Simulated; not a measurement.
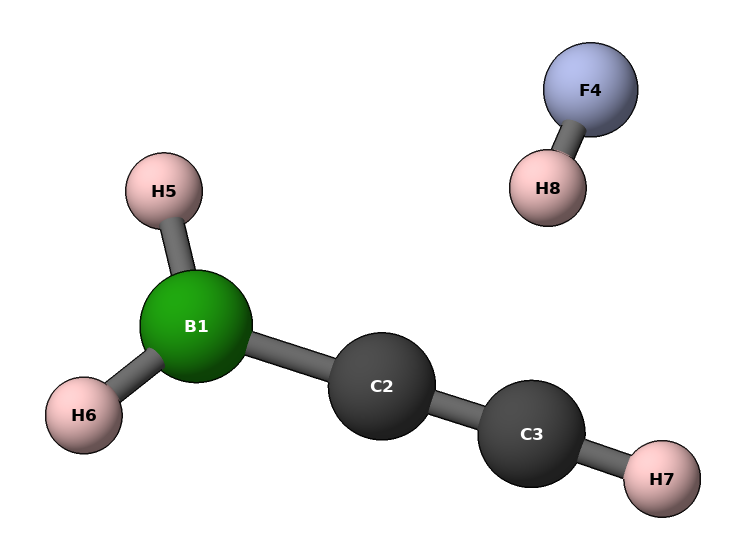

The questions are on Mulliken charges. The computed structure is the end point of a PBE0-D4/def2-TZVP optimisation. No frequency run is at hand to confirm it as a minimum. Method: RKS PBE0-D4/def2-TZVP.

Give the Mulliken charges atom by atom.

```json
{"atom": "B1", "value (e)": "−0.02"}
{"atom": "C2", "value (e)": "0.01"}
{"atom": "C3", "value (e)": "−0.26"}
{"atom": "F4", "value (e)": "−0.41"}
{"atom": "H5", "value (e)": "0.06"}
{"atom": "H6", "value (e)": "0.05"}
{"atom": "H7", "value (e)": "0.20"}
{"atom": "H8", "value (e)": "0.40"}
```

Mulliken values depend strongly on the basis set and can even reverse the polarity of a bond.

Cost: the PBE0-D4/def2-TZVP run behind this (8 atoms in its input) took 37 s on 2 threads of Arm Neoverse V1. The host was shared with other jobs. The program was a development build.
